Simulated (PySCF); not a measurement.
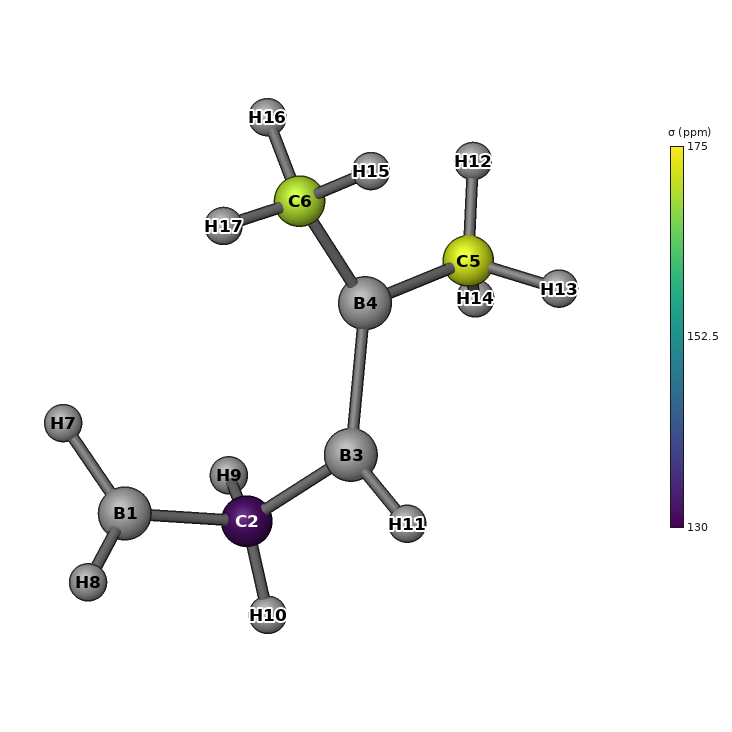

Atoms are coloured by their isotropic NMR shieldings (C only, the others grey). Geometry: a frame of a GFN2-xTB molecular-dynamics simulation, not a minimum. Method: GIAO PBE0/pcSseg-1 NMR shielding, non-relativistic, gas phase (PySCF 2.14.0).

List the isotropic NMR shieldings of the C atoms.

| atom | σ (ppm) |
| --- | --- |
| C2 | 131.5 |
| C5 | 171.8 |
| C6 | 169.6 |

The PBE0/pcSseg-1 NMR shielding run behind this (17 atoms in its input) took 47 s on one thread (processor not recorded).
